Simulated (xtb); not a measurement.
# One shape, several levels: C4H4O2 (SMILES O=C(O)C1C=C1)

Aim: a comparison of 6 runs (GFN-FF) of C4H4O2. 

The results are computed with xtb 6.7.1.

**1. Starting point**

The species is C4H4O2 (10 atoms), meant as a singlet with charge 0. As SMILES, `O=C(O)C1C=C1`. Geometry: relaxed at GFN2-xTB. This is one conformer, not always the lowest.

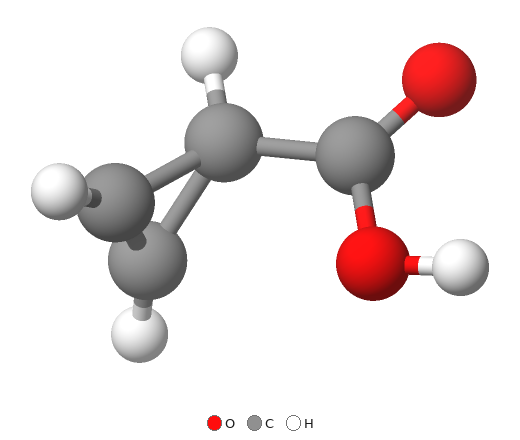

Viewed from a chosen angle; oxygen red, carbon grey, hydrogen white.

**2. A single-point energy at GFN-FF (ALPB benzaldehyde) (run 1)**

Contents of struc.xyz:

```xyz
10

O      0.31581    -2.24291    -0.47324
C      0.35767    -1.10593    -0.07620
O      1.29218    -0.68761     0.79914
C     -0.57854    -0.03419    -0.47309
C     -0.88808     1.08526     0.49776
C     -0.11049     1.40508    -0.48152
H      1.87528    -1.42834     1.02664
H     -1.33057    -0.37036    -1.17974
H     -1.42495     1.29358     1.38790
H      0.49168     2.08541    -1.02764
```

Run with:

```bash
$ xtb struc.xyz --gfnff -u 0 --alpb benzaldehyde > struc.out
```

Log:

```text
* xtb version 6.7.1
[...]
      * Solvation model:               ALPB
        Solvent                        benzaldehyde
[...]
        Solvent mass                       1.0612E+02 g/mol
[...]
         ::                     SUMMARY                     ::
         :::::::::::::::::::::::::::::::::::::::::::::::::::::
         :: total energy              -1.936463900320 Eh    ::
         :: total w/o Gsolv           -1.923358578274 Eh    ::
         :: total w/o Gsasa/hb        -1.926982275346 Eh    ::
         :: gradient norm              0.047917655333 Eh/a0 ::
         ::.................................................::
         :: bond energy               -1.978314908108 Eh    ::
         :: angle energy               0.066540227011 Eh    ::
         :: torsion energy             0.012272418941 Eh    ::
         :: repulsion energy           0.117560899694 Eh    ::
         :: electrostat energy        -0.134712176078 Eh    ::
         :: dispersion energy         -0.004211051039 Eh    ::
         :: HB energy                 -0.000000058536 Eh    ::
         :: XB energy                  0.000000000000 Eh    ::
         :: bonded atm energy         -0.002493930159 Eh    ::
         :: external energy            0.000000000000 Eh    ::
[...]
molecular dipole:
                 x           y           z       tot (Debye)
 q only:       -0.401       1.496       0.167       3.960
           -------------------------------------------------
          | TOTAL ENERGY               -1.936463900320 Eh   |
          | GRADIENT NORM               0.047917655333 Eh/α |
           -------------------------------------------------
########################################################################
[WARNING] Runtime exception occurred
-1- gfnff_setup: Could not read topology file.
########################################################################
[...]
```

Standard error:

```text
normal termination of xtb
```

Run time: 0.021 s. Hardware: 1 thread of Intel Xeon 6975P-C (Granite Rapids), shared host.

**3. The energy at GFN-FF (ALPB chcl3) (run 2)**

Contents of mol.xyz:

```xyz
10
C4H4O2
O      0.31581    -2.24291    -0.47324
C      0.35767    -1.10593    -0.07620
O      1.29218    -0.68761     0.79914
C     -0.57854    -0.03419    -0.47309
C     -0.88808     1.08526     0.49776
C     -0.11049     1.40508    -0.48152
H      1.87528    -1.42834     1.02664
H     -1.33057    -0.37036    -1.17974
H     -1.42495     1.29358     1.38790
H      0.49168     2.08541    -1.02764
```

Run with:

```bash
$ xtb mol.xyz --gff --alpb chcl3 --sp | tee xtb.out
```

Log:

```text
* xtb version 6.7.1
[...]
      * Solvation model:               ALPB
        Solvent                        chcl3
[...]
        Solvent mass                       1.1938E+02 g/mol
[...]
         ::                     SUMMARY                     ::
         :::::::::::::::::::::::::::::::::::::::::::::::::::::
         :: total energy              -1.935894428606 Eh    ::
         :: total w/o Gsolv           -1.923055413418 Eh    ::
         :: total w/o Gsasa/hb        -1.929518874503 Eh    ::
         :: gradient norm              0.047952264494 Eh/a0 ::
         ::.................................................::
         :: bond energy               -1.978314908108 Eh    ::
         :: angle energy               0.066540227011 Eh    ::
         :: torsion energy             0.012272418941 Eh    ::
         :: repulsion energy           0.117560899694 Eh    ::
         :: electrostat energy        -0.134409011222 Eh    ::
         :: dispersion energy         -0.004211051039 Eh    ::
         :: HB energy                 -0.000000058536 Eh    ::
         :: XB energy                  0.000000000000 Eh    ::
         :: bonded atm energy         -0.002493930159 Eh    ::
         :: external energy            0.000000000000 Eh    ::
[...]
molecular dipole:
                 x           y           z       tot (Debye)
 q only:       -0.445       1.569       0.156       4.163
           -------------------------------------------------
          | TOTAL ENERGY               -1.935894428606 Eh   |
          | GRADIENT NORM               0.047952264494 Eh/α |
           -------------------------------------------------
########################################################################
[WARNING] Runtime exception occurred
-1- gfnff_setup: Could not read topology file.
########################################################################
[...]
```

Standard error:

```text
normal termination of xtb
```

It took 0.017 s on 1 thread of Intel Xeon 6975P-C (Granite Rapids), shared host.

Run 3 isn't shown in full; the table further down has it.

**4. The energy at GFN-FF (ALPB dmf) (run 4)**

Contents of xtb.inp:

```
$chrg 0
$spin 0
$end
```

Contents of start.xyz:

```xyz
10
C4H4O2
O      0.315810    -2.242910    -0.473240
C      0.357670    -1.105930    -0.076200
O      1.292180    -0.687610     0.799140
C     -0.578540    -0.034190    -0.473090
C     -0.888080     1.085260     0.497760
C     -0.110490     1.405080    -0.481520
H      1.875280    -1.428340     1.026640
H     -1.330570    -0.370360    -1.179740
H     -1.424950     1.293580     1.387900
H      0.491680     2.085410    -1.027640
```

Run with:

```bash
$ xtb start.xyz --sp --alpb dmf -I xtb.inp --gfnff > run.log
```

Log:

```text
* xtb version 6.7.1
[...]
      * Solvation model:               ALPB
        Solvent                        dmf
[...]
        Solvent mass                       7.3100E+01 g/mol
[...]
         ::                     SUMMARY                     ::
         :::::::::::::::::::::::::::::::::::::::::::::::::::::
         :: total energy              -1.941874641719 Eh    ::
         :: total w/o Gsolv           -1.922579102332 Eh    ::
         :: total w/o Gsasa/hb        -1.926339525565 Eh    ::
         :: gradient norm              0.047522688353 Eh/a0 ::
         ::.................................................::
         :: bond energy               -1.978314908108 Eh    ::
         :: angle energy               0.066540227011 Eh    ::
         :: torsion energy             0.012272418941 Eh    ::
         :: repulsion energy           0.117560899694 Eh    ::
         :: electrostat energy        -0.133932700136 Eh    ::
         :: dispersion energy         -0.004211051039 Eh    ::
         :: HB energy                 -0.000000058536 Eh    ::
         :: XB energy                  0.000000000000 Eh    ::
         :: bonded atm energy         -0.002493930159 Eh    ::
         :: external energy            0.000000000000 Eh    ::
[...]
molecular dipole:
                 x           y           z       tot (Debye)
 q only:       -0.339       1.471       0.208       3.874
           -------------------------------------------------
          | TOTAL ENERGY               -1.941874641719 Eh   |
          | GRADIENT NORM               0.047522688353 Eh/α |
           -------------------------------------------------
########################################################################
[WARNING] Runtime exception occurred
-1- gfnff_setup: Could not read topology file.
########################################################################
[...]
```

Standard error:

```text
normal termination of xtb
```

Run time: 0.017 s. Hardware: 1 thread of Intel Xeon 6975P-C (Granite Rapids), shared host.

Run 5 isn't shown in full; the table further down has it.

**5. A single-point energy at GFN-FF (ALPB thf) (run 6)**

Contents of mol.xyz:

```xyz
10

O      0.31581000    -2.24291000    -0.47324000
C      0.35767000    -1.10593000    -0.07620000
O      1.29218000    -0.68761000     0.79914000
C     -0.57854000    -0.03419000    -0.47309000
C     -0.88808000     1.08526000     0.49776000
C     -0.11049000     1.40508000    -0.48152000
H      1.87528000    -1.42834000     1.02664000
H     -1.33057000    -0.37036000    -1.17974000
H     -1.42495000     1.29358000     1.38790000
H      0.49168000     2.08541000    -1.02764000
```

Run with:

```bash
$ xtb mol.xyz --alpb thf --gfnff --scc > out.txt 2> xtb.err
```

Log:

```text
* xtb version 6.7.1
[...]
      * Solvation model:               ALPB
        Solvent                        thf
[...]
        Solvent mass                       7.2106E+01 g/mol
[...]
         ::                     SUMMARY                     ::
         :::::::::::::::::::::::::::::::::::::::::::::::::::::
         :: total energy              -1.941493802491 Eh    ::
         :: total w/o Gsolv           -1.922282792210 Eh    ::
         :: total w/o Gsasa/hb        -1.927446032227 Eh    ::
         :: gradient norm              0.047187284646 Eh/a0 ::
         ::.................................................::
         :: bond energy               -1.978314908108 Eh    ::
         :: angle energy               0.066540227011 Eh    ::
         :: torsion energy             0.012272418941 Eh    ::
         :: repulsion energy           0.117560899694 Eh    ::
         :: electrostat energy        -0.133636390013 Eh    ::
         :: dispersion energy         -0.004211051039 Eh    ::
         :: HB energy                 -0.000000058536 Eh    ::
         :: XB energy                  0.000000000000 Eh    ::
         :: bonded atm energy         -0.002493930159 Eh    ::
         :: external energy            0.000000000000 Eh    ::
[...]
molecular dipole:
                 x           y           z       tot (Debye)
 q only:       -0.360       1.507       0.204       3.971
           -------------------------------------------------
          | TOTAL ENERGY               -1.941493802491 Eh   |
          | GRADIENT NORM               0.047187284646 Eh/α |
           -------------------------------------------------
########################################################################
[WARNING] Runtime exception occurred
-1- gfnff_setup: Could not read topology file.
########################################################################
[...]
```

Standard error:

```text
normal termination of xtb
```

Run time: 0.017 s. Hardware: 1 thread of Intel Xeon 6975P-C (Granite Rapids), shared host.

**6. The series**

```csv
run,level,energy (Eh),dipole moment (D),dispersion energy (kJ/mol),solvation energy (kJ/mol),wall time
1,GFN-FF (ALPB benzaldehyde),-1.936464,3.96,-11.06,-34.4,0.021 s
2,GFN-FF (ALPB chcl3),-1.935894,4.16,-11.06,-33.7,0.017 s
3,GFN-FF (ALPB cs2),-1.933882,4.01,-11.06,-27.7,0.017 s
4,GFN-FF (ALPB dmf),-1.941875,3.87,-11.06,-50.7,0.017 s
5,GFN-FF (ALPB nitromethane),-1.934981,4.09,-11.06,-30.9,0.017 s
6,GFN-FF (ALPB thf),-1.941494,3.97,-11.06,-50.4,0.017 s
```

**7. What came out**

| quantity | value |
| --- | --- |
| run 6: steric energy (arbitrary zero) | -1.94149 Eh |
| run 6: dipole moment (from atomic charges) | 3.97 D |
| run 6: dispersion energy | -11.06 kJ/mol |
| run 6: solvent term in the energy | -50.4 kJ/mol |

In words: Over the runs the total energy spans 0.217 eV. All runs together took 0.11 s, the longest 0.021 s.
